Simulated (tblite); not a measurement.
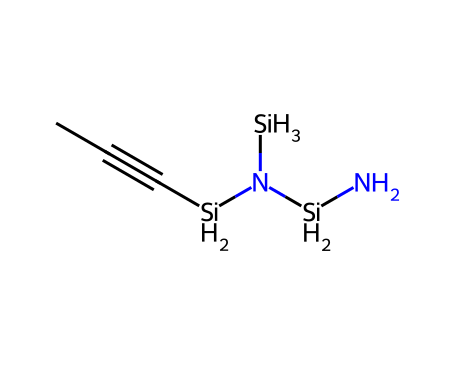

Simulated data, not a measurement (program: tblite).

2D structure.

**Transcribe the drawing into SMILES.**

CC#C[SiH2]N([SiH3])[SiH2]N

**What is the molecular formula?**

C3H12N2Si3.

**An optimisation with GFN2-xTB gave a structure of which point group?**

C1. Other conformers may differ.

Cost: the GFN2-xTB harmonic vibrations run behind this (20 atoms in its input) took 6.2 s of wall time on one thread of Intel Xeon at 2.5 GHz, with a peak memory of 0.18 GiB. The host was shared, so the time is rough.
